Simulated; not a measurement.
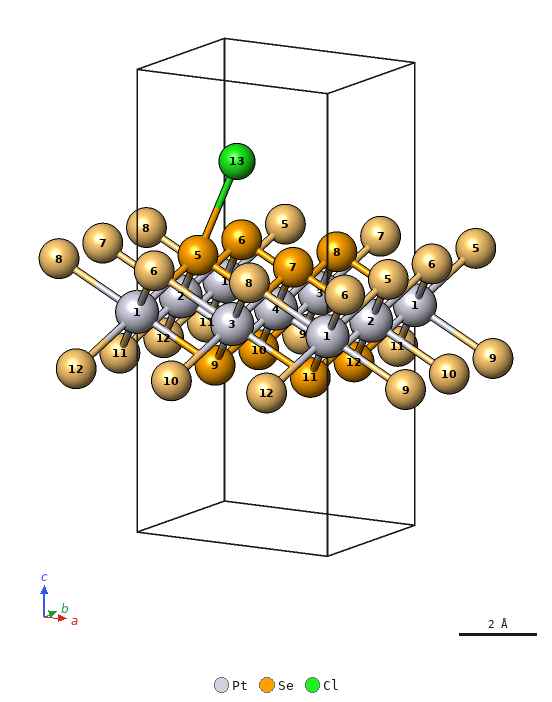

The input geometry (ball-and-stick view of the cell of the calculation, with the vacuum cut short, seen slightly off an axis; neighbours outside the cell are drawn fainter; atoms are numbered from 1 in the order of the input). An atom can appear more than once, as a periodic image.

## Pt4Se8Cl: single-point calculation (part 1 of 2)

Pt4Se8Cl (slab, 13 atoms in the cell), computed with DFT PBE+D3(BJ), scalar-relativistic, plane waves, PAW, PAW set soft_1, spin-polarised.

Figures and captions count atoms from 1; the log counts them from 0 in places.

## Input
```yaml
crystal:
  lattice:
    - [7.4125745544, 0.0, 0.0]
    - [-3.7062872772, 6.4194778716, 0.0]
    - [0.0, 0.0, 19.7499255616]
  atoms:
    - { symbol: Pt, position: [0.0, 0.0, 0.2696193849] }
    - { symbol: Pt, position: [0.0, 0.5, 0.2696193849] }
    - { symbol: Pt, position: [0.5, 0.0, 0.2696193849] }
    - { symbol: Pt, position: [0.5, 0.5, 0.2696193849] }
    - { symbol: Se, position: [0.1666666667, 0.3333333333, 0.3367063608] }
    - { symbol: Se, position: [0.1666666667, 0.8333333333, 0.3367063608] }
    - { symbol: Se, position: [0.6666666667, 0.3333333333, 0.3367063608] }
    - { symbol: Se, position: [0.6666666667, 0.8333333333, 0.3367063608] }
    - { symbol: Se, position: [0.3333333333, 0.1666666667, 0.2025324089] }
    - { symbol: Se, position: [0.3333333333, 0.6666666667, 0.2025324089] }
    - { symbol: Se, position: [0.8333333333, 0.1666666667, 0.2025324089] }
    - { symbol: Se, position: [0.8333333333, 0.6666666667, 0.2025324089] }
    - { symbol: Cl, position: [0.3333333333, 0.4166666667, 0.4632891164], spin: 1.0 }
basis:
  ecutwfc: 420
kpoints:
  mp_grid: { grid: [6, 6, 1] }
hamiltonian:
  xc: pbe
  pseudopotentials: { kind: paw, paw: { folder: soft_1 } }
  dispersion: d3bj
scf:
  occupations: { method: gaussian, width: 0.05 }
output:
  forces: true
  eigenvalues: true
  populations: true
  write_density: true
  write_potential: true
  elf: true
  volumetric_format: npy
magnetization:
  spin_polarized: true
efield:
  axis: 3
  dipole_correction: true
  ramp_width: 0.04
```

Machine: 4 threads of Intel Xeon @ 2.90GHz (Ice Lake), 32 GiB of memory available, shared host.

Launched with:
```bash
dft run input.yaml --threads 4 --pin off --max-ram 12288MiB --backend cpu --events-out ev --progress --plain --runs-dir out
```

## Output
```
Engine: dft, x86_64-unknown-linux-gnu
Pseudopotentials: kind: paw
Pseudopotential: Pt, paw, valence charge 18, recommended cutoff 420 eV (normal), [file]
Pseudopotential: Se, paw, valence charge 16, recommended cutoff 420 eV (normal), [file]
Pseudopotential: Cl, paw, valence charge 7, recommended cutoff 420 eV (normal), [file]
Functional definition: PBE
  parameter kappa = 0.804
  parameter beta = 0.06672455060314922
  exchange = pbe_x(kappa = kappa, mu = beta*pi^2/3)
  correlation = pbe_c(beta = beta)
Crystal: 13 atoms, lattice volume = 939.797 Å³
Basis set: ecut = 420 eV, 18487 PW (Γ), exchange–correlation on 100×100×270 points (8 copies of the dense FFT grid, shifted against one another)
Bands: 125, of which v1, the nominal top of the filled ones, is band 104 counted from 1 (103 counted from 0)
Symmetry: 2 space group operations
k-points: 13 of 36 (time reversal used)
Non-local potential: Pt, projectors of the file, l = 0: 3, l = 1: 2, l = 2: 2, l = 3: 1
Non-local potential: Se, projectors of the file, l = 0: 2, l = 1: 2, l = 2: 3, l = 3: 1
Non-local potential: Cl, projectors of the file, l = 0: 2, l = 1: 2, l = 2: 1
PAW form: soft (Blöchl's): semilocal exchange-correlation on the pseudo side does not see the compensation charge
PAW one-centre angular grid: Pt, 590 points (default); XC on 64 Gauss nodes
PAW one-centre angular grid: Se, 590 points (default); XC on 64 Gauss nodes
PAW one-centre angular grid: Cl, 110 points (default); XC on 64 Gauss nodes
Initial density: superposition of atomic densities (neutral atoms: chi_scale 0, normalization atom)
Starting moments: Σ|m| = 1 μB on 1 of 13 sites
Initial wavefunctions: pseudopotential atomic-orbital guess
Functional: x = pbe(κ = 0.804, μ = 0.2195149727645171), c = pbe(β = 0.06672455060314922)
SCF iter   1: F=—  HF=-94942.357948 eV  |F-HF|=—  |Δ(HF+E_count)|=         —  Δρ=2.26e-2 (↑2.08e-2 ↓2.26e-2)  dr2=2.23e1  dr2_m=1.89e-1  M=0.288 μB ∫|m|=0.314 μB  β_m=0.42  ethr=3.10e-3  p=0.000 e·Å  D=1.29e-5 V/Å  ΔV_dip=-0.00 eV  dr2_dipole=4.49e-1  V_vac-E_F(+/−)=5.42/5.42 eV  ⟨swp⟩=7.0  Hψ=12703  notcnv=0  defer=18
Mixer restart at iter 1: flushing history
efield: sawtooth ramp at fractional position 0.8129 (placed from the atoms, in the widest stretch of the axis that holds none; the zero of the levels goes with the place), width 0.0400; the density the first Hamiltonian is built on has a dipole p = 0.000 e·Å; the dipole correction subtracts the counter field D = 1.29e-5 V/Å, which shifts the + side's vacuum level by -0.00 eV against the − side's; the planar-averaged density in the ramp window peaks in size at 8.8e-6 e/Å³
preconditioner: auto → LDOS  [metal: Δε(μ)=0.016 eV  Ē_g=9.331 eV  σ=0.050 eV  W_gap=0.18  n_scr=162 (ndim 8)  ℏωp=11.8 eV  f_vac=0.667  D(μ)=9.94/eV (n_scr^D=50)]
spin=Collinear: LDOS preconditioning applied to the charge; magnetization (m = ρ↑ − ρ↓) channel mixes plain (no charge-response kernel on spin).
SCF iter   2: F=—  HF=-94940.213308 eV  |F-HF|=—  |Δ(HF+E_count)|=    2.14e0  Δρ=1.33e-2 (↑1.22e-2 ↓1.33e-2)  dr2=8.05e0  dr2_m=6.52e-2  M=0.325 μB ∫|m|=0.342 μB  β_m=0.47  ethr=3.10e-3  p=-0.025 e·Å  D=-4.90e-3 V/Å  ΔV_dip=0.10 eV  dr2_dipole=3.02e-1  V_vac-E_F(+/−)=5.60/5.50 eV  ⟨swp⟩=2.0  Hψ=4485  notcnv=0  defer=338
density mixer auto → msr1: a metal under ldos (density of states about μ 0.74 of a free-electron gas's, 162 screened modes)
SCF iter   3: F=—  HF=-94939.226503 eV  |F-HF|=—  |Δ(HF+E_count)|=   9.87e-1  Δρ=4.10e-3 (↑4.10e-3 ↓3.96e-3)  dr2=1.07e0  dr2_m=1.63e-3  M=0.474 μB ∫|m|=0.486 μB  β_m=0.60  ethr=3.10e-3  p=-0.141 e·Å  D=-2.72e-2 V/Å  ΔV_dip=0.54 eV  dr2_dipole=1.19e-1  V_vac-E_F(+/−)=5.96/5.42 eV  ⟨swp⟩=2.0  Hψ=4137  notcnv=0  defer=338
SCF iter   4: F=—  HF=-94939.118077 eV  |F-HF|=—  |Δ(HF+E_count)|=   1.08e-1  Δρ=2.49e-3 (↑2.49e-3 ↓1.99e-3)  dr2=1.88e-1  dr2_m=1.87e-2  M=0.855 μB ∫|m|=0.873 μB  β_m=0.74  ethr=5.16e-4  p=-0.269 e·Å  D=-5.19e-2 V/Å  ΔV_dip=1.02 eV  dr2_dipole=2.39e-2  V_vac-E_F(+/−)=6.38/5.35 eV  ⟨swp⟩=2.0  Hψ=3885  notcnv=0  defer=338
SCF iter   5: F=—  HF=-94939.117059 eV  |F-HF|=—  |Δ(HF+E_count)|=         —  Δρ=1.03e-3 (↑1.03e-3 ↓9.29e-4)  dr2=4.41e-2  dr2_m=3.72e-3  M=0.989 μB ∫|m|=1.037 μB  β_m=0.74  ethr=9.10e-5  p=-0.362 e·Å  D=-6.98e-2 V/Å  ΔV_dip=1.38 eV  dr2_dipole=2.27e-3  V_vac-E_F(+/−)=6.67/5.29 eV  ⟨swp⟩=2.1  Hψ=4769  notcnv=0  defer=338
SCF iter   6: F=—  HF=-94939.116539 eV  |F-HF|=—  |Δ(HF+E_count)|=   5.20e-4  Δρ=4.34e-4 (↑3.93e-4 ↓4.34e-4)  dr2=1.20e-2  dr2_m=2.40e-4  M=0.997 μB ∫|m|=1.059 μB  β_m=0.66  ethr=2.13e-5  p=-0.391 e·Å  D=-7.53e-2 V/Å  ΔV_dip=1.49 eV  dr2_dipole=1.29e-5  V_vac-E_F(+/−)=6.76/5.27 eV  ⟨swp⟩=2.0  Hψ=4852  notcnv=0  defer=338
SCF iter   7: F=—  HF=-94939.115320 eV  |F-HF|=—  |Δ(HF+E_count)|=   1.22e-3  Δρ=2.09e-4 (↑1.65e-4 ↓2.09e-4)  dr2=1.69e-3  dr2_m=1.32e-4  M=0.997 μB ∫|m|=1.059 μB  β_m=0.62  ethr=5.81e-6  p=-0.395 e·Å  D=-7.60e-2 V/Å  ΔV_dip=1.50 eV  dr2_dipole=5.41e-8  V_vac-E_F(+/−)=6.78/5.28 eV  ⟨swp⟩=2.0  Hψ=4486  notcnv=0  defer=338
SCF iter   8: F=—  HF=-94939.115361 eV  |F-HF|=—  |Δ(HF+E_count)|=   4.09e-5  Δρ=1.01e-4 (↑7.82e-5 ↓1.01e-4)  dr2=2.46e-4  dr2_m=4.03e-5  M=0.998 μB ∫|m|=1.060 μB  β_m=0.60  ethr=8.15e-7  p=-0.397 e·Å  D=-7.64e-2 V/Å  ΔV_dip=1.51 eV  dr2_dipole=6.90e-7  V_vac-E_F(+/−)=6.79/5.28 eV  ⟨swp⟩=2.0  Hψ=4417  notcnv=0  defer=338
SCF iter   9: F=—  HF=-94939.115379 eV  |F-HF|=—  |Δ(HF+E_count)|=   1.78e-5  Δρ=4.74e-5 (↑3.48e-5 ↓4.74e-5)  dr2=5.39e-5  dr2_m=8.79e-6  M=0.998 μB ∫|m|=1.061 μB  β_m=0.55  ethr=1.19e-7  p=-0.398 e·Å  D=-7.66e-2 V/Å  ΔV_dip=1.51 eV  dr2_dipole=2.38e-7  V_vac-E_F(+/−)=6.79/5.28 eV  ⟨swp⟩=2.0  Hψ=4946  notcnv=0  defer=338
SCF iter  10: F=—  HF=-94939.115382 eV  |F-HF|=—  |Δ(HF+E_count)|=   3.11e-6  Δρ=2.05e-5 (↑1.32e-5 ↓2.05e-5)  dr2=5.27e-6  dr2_m=2.08e-6  M=0.998 μB ∫|m|=1.062 μB  β_m=0.59  ethr=2.61e-8  p=-0.398 e·Å  D=-7.66e-2 V/Å  ΔV_dip=1.51 eV  dr2_dipole=5.08e-7  V_vac-E_F(+/−)=6.79/5.28 eV  ⟨swp⟩=2.0  Hψ=4409  notcnv=0  defer=338
SCF iter  11: F=—  HF=-94939.115383 eV  |F-HF|=—  |Δ(HF+E_count)|=   1.07e-6  Δρ=8.02e-6 (↑6.09e-6 ↓8.02e-6)  dr2=5.68e-7  dr2_m=3.69e-7  M=0.998 μB ∫|m|=1.062 μB  β_m=0.68  ethr=2.54e-9  p=-0.397 e·Å  D=-7.65e-2 V/Å  ΔV_dip=1.51 eV  dr2_dipole=1.24e-8  V_vac-E_F(+/−)=6.79/5.28 eV  ⟨swp⟩=2.9  Hψ=4644  notcnv=0  defer=338
SCF iter  12: F=—  HF=-94939.115384 eV  |F-HF|=—  |Δ(HF+E_count)|=   7.03e-7  Δρ=2.02e-6 (↑1.65e-6 ↓2.02e-6)  dr2=1.82e-7  dr2_m=1.23e-8  M=0.998 μB ∫|m|=1.062 μB  β_m=0.60  ethr=2.74e-10  p=-0.397 e·Å  D=-7.65e-2 V/Å  ΔV_dip=1.51 eV  dr2_dipole=1.31e-8  V_vac-E_F(+/−)=6.79/5.28 eV  ⟨swp⟩=3.0  Hψ=5688  notcnv=0  defer=338
SCF iter  13: F=—  HF=-94939.115384 eV  |F-HF|=—  |Δ(HF+E_count)|=   2.20e-8  Δρ=5.00e-7 (↑4.80e-7 ↓5.00e-7)  dr2=1.37e-8  dr2_m=8.41e-10  M=0.998 μB ∫|m|=1.062 μB  β_m=0.57  ethr=8.78e-11  p=-0.397 e·Å  D=-7.65e-2 V/Å  ΔV_dip=1.51 eV  dr2_dipole=3.86e-10  V_vac-E_F(+/−)=6.79/5.28 eV  ⟨swp⟩=2.0  Hψ=4447  notcnv=0  defer=338
SCF iter  14: F=-94939.115384 eV  HF=-94939.115384 eV  |F-HF|=1.37e-8  |Δ(HF+E_count)|=   1.18e-8  Δρ=2.63e-7 (↑2.63e-7 ↓2.35e-7)  dr2=2.14e-9  dr2_m=2.29e-10  M=0.998 μB ∫|m|=1.062 μB  ethr=6.60e-12  p=-0.397 e·Å  D=-7.65e-2 V/Å  ΔV_dip=1.51 eV  dr2_dipole=8.57e-16  V_vac-E_F(+/−)=6.79/5.28 eV  ⟨swp⟩=20.7  Hψ=26380  notcnv=0
SCF 1 converged in 14 iterations: F = -94939.115384 eV  dr2 = 2.14e-9
  greatest PAW one-centre occupation: 1.000 electrons in one spin orbital (limit 2), on the Pt atom at site 1 (counted from 0), in its partial waves of l = 0
```

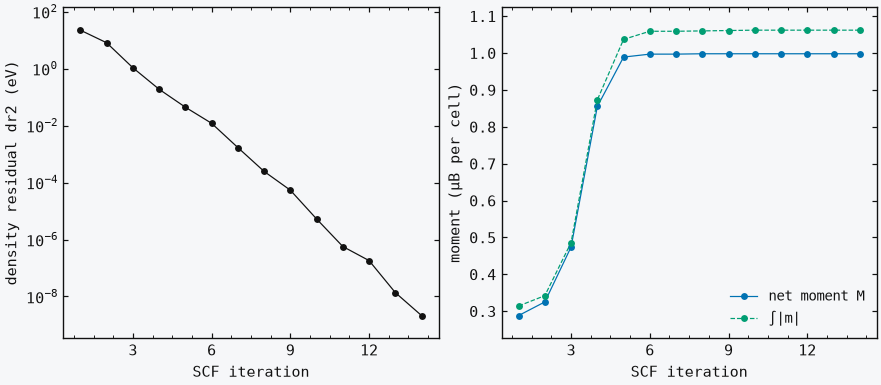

Convergence of the self-consistent field: density residual dr2 and magnetic moment against the SCF iteration. The residual falls at every step. The net moment goes from 0.3 to 1.0 μB per cell.

```
WARN: The output density's exchange-correlation potential varies sharply where the density is thin. Do not read a vacuum level from v_tot or v_xc, or from such a field of the output density. On a cell that repeats whose density bears no net charge and no dipole along the vacuum's axis use v_es (v_loc + v_h of the components); under efield.dipole_correction with no amplitude use v_es + v_field, which holds any external_charges[].barrier, or the levels of the report's work_function block, which leave it out; under a non-zero efield.amplitude the vacuum is tilted and has no level; on a cell that repeats and bears such a dipole with no correction it is tilted too, and efield.dipole_correction with no amplitude gives each side of its ramp a level where efield: is served; in a cell that repeats whose density bears a net charge (total_charge, or a fill off its count) it is curved and has none; of a slab under crystal.periodic whose density bears no net charge use v_es, which has a level on each side, short of where the two are joined; of another it falls or rises all the way out and has none; of a slab beside external_charges read slab_vacuum_level instead, which it has where they leave it neutral. The grid or the basis barely resolves most such structure, and the values can differ between equally converged runs; as a rule a tighter scf.convergence.dr2_threshold does not remove it. Where the density itself ripples (under the LDA too) a higher basis.ecutwfc lessens it. The files hold the spikes' plane waves up to the density's cutoff. Files: v_tot_of_output_density and the like, and their columns of v_z.tsv (output.write_potential); v_xc_of_output_density and the like, and their columns of v_comp_z.tsv (output.write_potential_components). Measured: with its Gaussian average of σ = 0.25 Å subtracted twice, the exchange-correlation potential is over 0.1 eV at 375 of the grid points where the equally averaged density (valence and model cores) is under 1e-3 e/Å³, and 0.338 eV at the most among them, at an averaged density of 9.2e-4 e/Å³. The input density's (outcome.potential() and, of a run that writes arrays, v_tot and v_xc) is over 0.1 eV, so measured, at 349 points of its own thin density, 0.338 eV at the most. See output.write_potential in the manual, Limitations
SCF converged after 14 iterations
Magnetization: 0.9979 μB (103.9990 up, 103.0010 down)
Absolute magnetization: 1.0580 μB (∫|ρ↑−ρ↓|, with the PAW one-centre terms)
Spin contamination: 0.0035 ħ² per cell (⟨S²⟩ above its minimum at these occupations)
Per-site moments (μB) at R_I (Å): [(0.03921137468992057, 1.0381881338460783), (0.03921137468992078, 1.0381881338460783), (0.0074303757850751875, 1.0381881338460783), (0.014273819430048986, 1.038188133846078), (0.1033291032892331, 1.038188133846078), (0.03834673439406046, 1.0381881338460783), (0.016670272690700868, 1.0381881338460783), (0.016670272690700753, 1.0381881338460783), (0.006187578644454965, 1.0381881342749633), (0.00618757864445521, 1.0381881342749635), (0.006686102410251688, 1.0381881342749637), (0.11125659008189172, 1.0381881342749637), (0.34681849483760097, 1.1217204496588686)]
Free energy (F): -94939.115384 eV
Harris-Foulkes:  -94939.115384 eV  (|F-HF|=1.37e-8)
Internal energy: -94939.115206 eV  (E = F + TS)
E sigma→0 (E₀):  -94939.115295 eV
Entropy (-TS):   -0.000178 eV (-0.014 meV/atom)
Fermi energy:    -1.126608 eV
Dipole field:    D = -0.076464 V/Å  (p = -0.397127 e·Å, saw-weighted, corrected)
Work function:   Φ+ = 6.7867 eV   Φ− = 5.2766 eV
Levels:          The Fermi level and band energies are counted from a zero that moves with the ramp; work functions are not
--- Per-component energies (eV) ---
  E_band       = -6604.711877
  E_kinetic    = 3415.569583
  E_local      = -188953.762181  (includes V_loc(G=0)·N_el)
  E_nonlocal   = -1985.712610
  E_hartree    = 92820.524923
  E_xc         = -1714.270874
  E_vxc        = -1920.442697  (∫ρ·V_xc dr)
  E_paw        = -55637.257788  (= ΣΔE_a)
  E_vpaw       = -2783.714220  (= ΣTr[D̂ρ^β])
  E_aug_tail   = 0.001698  (compensation charges beyond the density's cutoff)
  E_efield     = 0.015183  (sawtooth field / dipole correction)
  E_vefield    = -17.707378  (∫n·V_field dr)
  E_ewald      = 57119.565090
  E_disp       = -3.788229  (pairwise vdW)
  E_smearing   = -0.000178  (= −TS)
  E_closure    = -0.000000  (closes the sum)
  Σ components = -94939.115384   (vs F -94939.115384, Δ=0.00e0)
--- Forces (eV/Å), atoms counted from 1 ---
  atom   1  Pt     0.08208758    -0.26538044     0.16750400
  atom   2  Pt    -0.18878241     0.20378015     0.16750400
  atom   3  Pt    -0.00193844    -0.00111916     0.07289805
  atom   4  Pt     0.06320176     0.03648956     0.14261410
  atom   5  Se     0.37060694     0.21397002     0.27051728
  atom   6  Se    -0.02275418    -0.01313713    -0.00226566
  atom   7  Se    -0.03536208     0.03616198     0.04393026
  atom   8  Se     0.01363615    -0.04870544     0.04393026
  atom   9  Se     0.01945603     0.00816757    -0.05788259
  atom  10  Se     0.01680134     0.01276564    -0.05788259
  atom  11  Se     0.02236409     0.01291191     0.03720882
  atom  12  Se    -0.10032967    -0.05792536    -0.10351571
  atom  13  Cl    -0.23899026    -0.13798109    -0.72458462
  max |Σ_I F_I| component: 2.44e-5 eV/Å
--- Band table (eV; the first three rows and the last of 26) ---
```

Time and hardware: the PBE+D3(BJ) single point behind this (13 atoms in its input) took 91 s (wall time) on 4 threads of Intel Xeon Platinum 8375C (Ice Lake). The machine was shared, so the time is rough. The program was a development build.
